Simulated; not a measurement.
# A low-energy model for SrCuO3 (cubic perovskite) (Pm-3m): bands, U and J

Wanted: the parameters of a Hubbard-Kanamori model for SrCuO3 (cubic perovskite) (Pm-3m).

Method: non-magnetic LDA, then constrained RPA, plane waves, PAW.

The structure was built from a prototype and need not be the compound's stable phase.

## Step 1: The starting structure

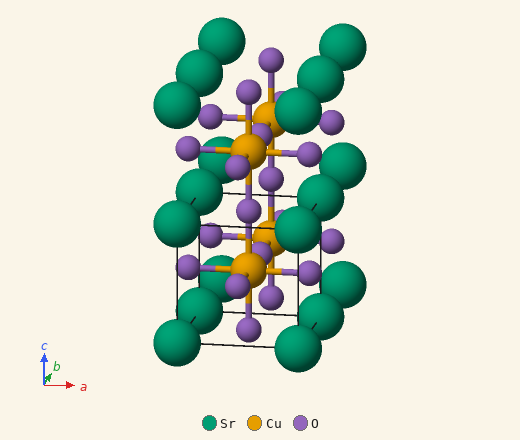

The cell as given, slightly off an axis (strontium teal, copper orange, oxygen purple). 1×2×2 cells are drawn. Some periodic images of atoms are drawn too.

Coordinates:

```cif
data_structure
_symmetry_space_group_name_H-M 'Pm-3m'
_symmetry_Int_Tables_number 221
_cell_length_a 3.7673
_cell_length_b 3.7673
_cell_length_c 3.7673
_cell_angle_alpha 90.000
_cell_angle_beta 90.000
_cell_angle_gamma 90.000
_cell_volume 53.47
loop_
_atom_site_label
_atom_site_type_symbol
_atom_site_symmetry_multiplicity
_atom_site_Wyckoff_symbol
_atom_site_fract_x
_atom_site_fract_y
_atom_site_fract_z
_atom_site_occupancy
Sr1 Sr 1 a 0.00000 0.00000 0.00000 1
Cu1 Cu 1 b 0.50000 0.50000 0.50000 1
O1 O 3 c 0.00000 0.50000 0.50000 1
```

The structure was relaxed with LDA. The structure type comes from a generator and need not be one that this composition takes. The structure was generated from a model, not taken from a measurement. The runs that relaxed it are not among those shown. The program's search for lower electronic states was switched off, so nothing shows that the state found is the lowest. The default PAW set here is soft_2. Its files were made with PBE.

## Step 2: LDA bands and orbital weights

This step: DFT, LDA, plane waves, PAW.

The input, input.yaml:

```yaml
crystal:
  lattice:
    - [0.0, -3.76734982, 0.0]
    - [0.0, 0.0, 3.76734982]
    - [-3.76734982, 0.0, 0.0]
  atoms:
    - { symbol: Sr, position: [0.0, 0.0, 0.0] }
    - { symbol: Cu, position: [0.5, 0.5, 0.5] }
    - { symbol: O, position: [0.5, 0.5, 0.0] }
    - { symbol: O, position: [0.5, 0.0, 0.5] }
    - { symbol: O, position: [0.0, 0.5, 0.5] }
kpoints:
  mp_grid: { grid: [6, 6, 6] }
  band_path:
    path:
      - [[0.0, 0.0, 0.0], [0.0, 0.5, 0.0], [0.5, 0.5, 0.0], [0.0, 0.0, 0.0], [0.5, 0.5, 0.5], [0.0, 0.5, 0.0]]
      - [[0.5, 0.5, 0.5], [0.5, 0.5, 0.0]]
    npoints: 10
hamiltonian:
  xc: lda
scf:
  occupations: { method: gaussian, width: 0.08 }
  n_extra_bands: 19
  max_iter: 150
  lower_state_search: "off"
output:
  eigenvalues: true
  forces: true
  stress: true
  fatbands: true
  write_density: true
  write_potential: true
  elf: true
  volumetric_format: npy
```

Run with:

```console
> dft run input.yaml --threads 4 --pin off --max-ram 9216MiB --backend cpu --events-out ev --progress --plain --runs-dir out
```

Numbers of over 12 decimals in the logs are rounded to 6 here.

Log:

```text
scf.n_extra_bands = 19 over 24 filled bands (N_el = 47.0): the run solves 43 bands
Engine: dft, aarch64-unknown-linux-gnu
Pseudopotentials: kind: paw
Pseudopotential: Sr, paw, valence charge 10, recommended cutoff 420 eV (normal), Sr.paw
Pseudopotential: Cu, paw, valence charge 19, recommended cutoff 420 eV (normal), Cu.paw
Pseudopotential: O, paw, valence charge 6, recommended cutoff 420 eV (normal), O.paw
Functional definition: SPW92
  exchange = slater_x
  correlation = pw_c
Crystal: 5 atoms, lattice volume = 53.470 Å³
Basis set: ecut = 420 eV, 1021 PW (Γ)
Bands: 43, of which v1, the nominal top of the filled ones, is band 24 counted from 1 (23 counted from 0)
Symmetry: 48 space group operations
Space group: Pm-3m (ITA 221), of the structure as read, at distance tolerance 3.8e-5 Å
k-points: 20 of 216
Non-local potential: Sr, projectors of the file, l = 0: 3, l = 1: 2, l = 2: 2
Non-local potential: Cu, projectors of the file, l = 0: 3, l = 1: 2, l = 2: 3, l = 3: 1
Non-local potential: O, projectors of the file, l = 0: 2, l = 1: 2, l = 2: 1
PAW form: soft (Blöchl's): semilocal exchange-correlation on the pseudo side does not see the compensation charge
PAW frozen core: Sr, regenerated for the run's functional, and the local potential with it (the file was generated under x = pbe(κ = 0.804, μ = 0.219515), c = pbe(β = 0.066725))
PAW frozen core: Cu, regenerated for the run's functional, and the local potential with it (the file was generated under x = pbe(κ = 0.804, μ = 0.219515), c = pbe(β = 0.066725))
PAW frozen core: O, regenerated for the run's functional, and the local potential with it (the file was generated under x = pbe(κ = 0.804, μ = 0.219515), c = pbe(β = 0.066725))
PAW one-centre angular grid: Sr, 110 points (default); XC on 64 Gauss nodes
PAW one-centre angular grid: Cu, 590 points (default); XC on 64 Gauss nodes
PAW one-centre angular grid: O, 110 points (default); XC on 64 Gauss nodes
Initial density: superposition of atomic densities (neutral atoms: chi_scale 0, normalization atom), corrected by the library's trained network
Initial wavefunctions: pseudopotential atomic-orbital guess
Functional: x = slater, c = lda
SCF iter   1: F=—  HF=-11665.497472 eV  |F-HF|=—  |Δ(HF+E_count)|=         —  Δρ=1.74e-2  dr2=1.33e-1  ethr=1.77e-3  ⟨swp⟩=7.2  Hψ=4152  notcnv=0  defer=194
preconditioner: auto → Kerker (q_TF=auto, 2.670 Å⁻¹)  [metal: Δε(μ)=0.042 eV  Ē_g=21.208 eV  σ=0.080 eV  W_gap=0.29  n_scr=18 (ndim 8)  ℏωp=30.9 eV  f_vac=0.000  D(μ)=3.70/eV (n_scr^D=32)]
SCF iter   2: F=—  HF=-11665.470820 eV  |F-HF|=—  |Δ(HF+E_count)|=   2.67e-2  Δρ=1.18e-2  dr2=7.19e-2  ethr=2.83e-4  ⟨swp⟩=1.9  Hψ=1119  notcnv=0  defer=233
SCF iter   3: F=—  HF=-11665.457791 eV  |F-HF|=—  |Δ(HF+E_count)|=   1.30e-2  Δρ=4.65e-3  dr2=7.23e-3  ethr=1.53e-4  ⟨swp⟩=2.1  Hψ=955  notcnv=0  defer=233
SCF iter   4: F=—  HF=-11665.456198 eV  |F-HF|=—  |Δ(HF+E_count)|=   1.59e-3  Δρ=1.13e-3  dr2=4.50e-4  ethr=1.54e-5  ⟨swp⟩=2.1  Hψ=906  notcnv=0  defer=233
SCF iter   5: F=—  HF=-11665.456096 eV  |F-HF|=—  |Δ(HF+E_count)|=   1.02e-4  Δρ=4.47e-4  dr2=1.59e-4  ethr=9.58e-7  ⟨swp⟩=2.0  Hψ=873  notcnv=0  defer=233
SCF iter   6: F=—  HF=-11665.456048 eV  |F-HF|=—  |Δ(HF+E_count)|=   4.83e-5  Δρ=1.15e-4  dr2=1.52e-5  ethr=3.38e-7  ⟨swp⟩=2.2  Hψ=895  notcnv=0  defer=233
SCF iter   7: F=—  HF=-11665.456039 eV  |F-HF|=—  |Δ(HF+E_count)|=   8.95e-6  Δρ=6.83e-5  dr2=3.69e-6  ethr=3.23e-8  ⟨swp⟩=2.9  Hψ=1155  notcnv=0  defer=233
SCF iter   8: F=-11665.456037 eV  HF=-11665.456037 eV  |F-HF|=5.00e-8  |Δ(HF+E_count)|=   1.27e-6  Δρ=8.83e-6  dr2=3.90e-8  ethr=2.13e-10  ⟨swp⟩=16.4  Hψ=7400  notcnv=0
SCF 1 converged in 8 iterations: F = -11665.456037 eV  dr2 = 3.90e-8
  greatest PAW one-centre occupation: 1.000 electrons in one spin orbital (limit 2), on the Cu atom at site 1 (counted from 0), in its partial waves of l = 0
NSCF: frozen V_eff on 62 k-points
SCF converged after 8 iterations
Free energy (F): -11665.456037 eV
Harris-Foulkes:  -11665.456037 eV  (|F-HF|=5.00e-8)
Internal energy: -11665.444583 eV  (E = F + TS)
E sigma→0 (E₀):  -11665.450310 eV
Entropy (-TS):   -0.011454 eV (-2.291 meV/atom)
Fermi energy:    10.248121 eV
--- Per-component energies (eV) ---
  E_band       = -485.516032
  E_kinetic    = 1065.536840
  E_local      = -6725.537136  (includes V_loc(G=0)·N_el)
  E_nonlocal   = 737.170932
  E_hartree    = 2786.665650
  E_xc         = -480.517441
  E_vxc        = -560.102437  (∫ρ·V_xc dr)
  E_paw        = -4615.439637  (= ΣΔE_a)
  E_vpaw       = -575.926865  (= ΣTr[D̂ρ^β])
  E_aug_tail   = 0.007274  (compensation charges beyond the density's cutoff)
  E_ewald      = -4434.365625
  E_core_change = 1.034560  (= ΣΔE_core)
  E_smearing   = -0.011454  (= −TS)
  E_closure    = -0.000000  (closes the sum)
  Σ components = -11665.456037   (vs F -11665.456037, Δ=0.00e0)
--- Forces (eV/Å), atoms counted from 1 ---
  atom   1  Sr    -0.00000000     0.00000000     0.00000000
  atom   2  Cu    -0.00000000     0.00000000     0.00000000
  atom   3  O     -0.00000000     0.00000000    -0.00000000
  atom   4  O     -0.00000000    -0.00000000    -0.00000000
  atom   5  O     -0.00000000     0.00000000    -0.00000000
  max |Σ_I F_I| component: 1.11e-28 eV/Å
--- Stress (GPa, compression-positive) ---
        0.030059       0.000000       0.000000
        0.000000       0.030059      -0.000000
        0.000000      -0.000000       0.030059
  P = ⅓ Tr σ = 0.0301 GPa (0.301 kbar)
--- Band table (eV; the first three rows and the last of 20) ---
  k-point 0: bands = [... 20 lower, 9.1384, 9.1384, 9.8615, 9.8615, 9.8615, 16.2206, 16.2206, 17.4760, ... 15 higher]
  k-point 1: bands = [... 20 lower, 9.1892, 9.1892, 9.8328, 9.8328, 9.8393, 16.7255, 16.7439, 18.1295, ... 15 higher]
  k-point 2: bands = [... 20 lower, 9.2462, 9.2462, 9.8289, 9.8289, 10.1241, 17.7897, 17.9216, 19.2323, ... 15 higher]
  k-point 19: bands = [... 20 lower, 10.4053, 10.4053, 10.4053, 12.6649, 12.6649, 18.0257, 18.0257, 18.0257, ... 15 higher]
```

It took 2.4 s on 4 threads of Arm Neoverse V2, shared host; peak memory 0.38 GiB; 8.8 s of CPU time.

This step gave:

- pressure: 0.03006 GPa

The electronic bands at the labelled points (eV, zero at the Fermi level):

```csv
point,band 21,band 22,band 23,band 24,band 25,band 26,band 27
Γ,-1.11,-1.11,-0.39,-0.39,-0.39,5.97,5.97
X,-0.99,-0.99,-0.40,-0.40,0.06,8.08,8.40
M,-1.38,-0.80,-0.80,0.06,2.41,8.96,9.12
Γ,-1.11,-1.11,-0.39,-0.39,-0.39,5.97,5.97
R,0.16,0.16,0.16,2.42,2.42,7.78,7.78
X,-0.99,-0.99,-0.40,-0.40,0.06,8.08,8.40
jump to R,0.16,0.16,0.16,2.42,2.42,7.78,7.78
M,-1.38,-0.80,-0.80,0.06,2.41,8.96,9.12
```

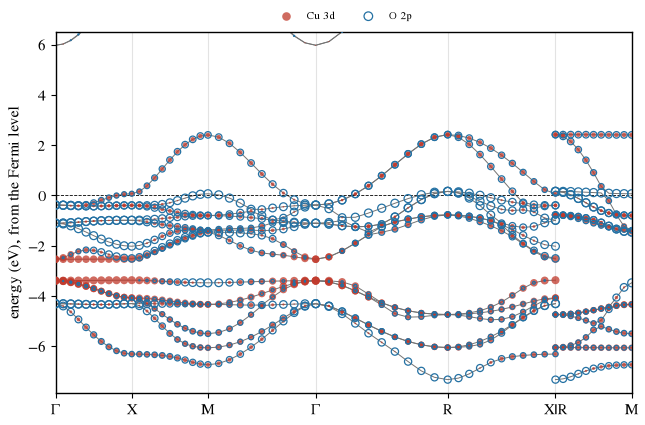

Electronic bands along the path; dots are coloured as in the legend, and their area grows with the weight.

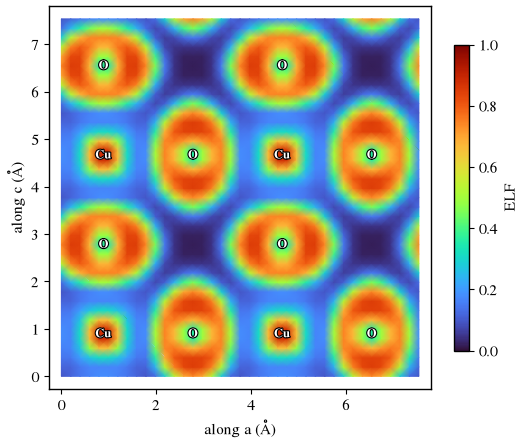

ELF in the ac plane at fractional y = 0.500, with atoms of Cu and O within 0.2 Å of it. It is the smooth field of the valence electrons, not physical close to the nuclei. The map starts off the cell's origin, so that atoms lie inside it.

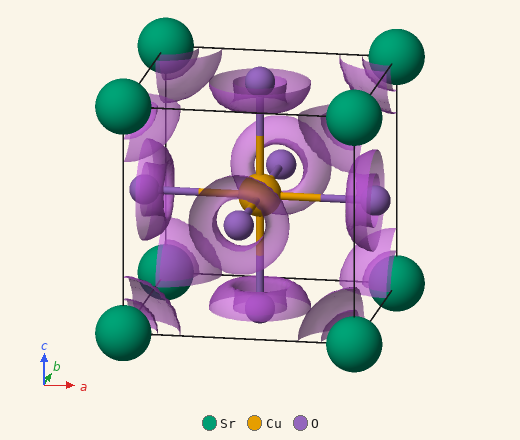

Surface of ELF = 0.8.

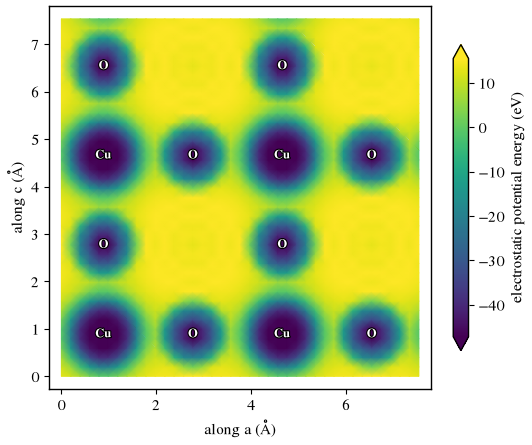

Electrostatic potential energy in the ac plane at fractional y = 0.500, with atoms of Cu and O within 0.2 Å of it. With pseudopotentials it is smooth inside the atoms' cores, unlike the true potential. The map starts off the cell's origin, so that atoms lie inside it.

[end of part 1 of 2]

[Paths, hosts, dates, memory and timing lines, banners, echoed tables and standing remarks are left out of the program output.]

[Logs are printed without paths, hosts, clocks, repeated set-up lines and the standing remarks that a program may print on its own settings, such as how far it seeks lower states.]

[Runs of the session that timed out or met a known fault of the program may be left out.]

[Hosts, paths, dates, database ids (printed as entryN), source tags and the programs' standing remarks are cut or masked in the printed files.]
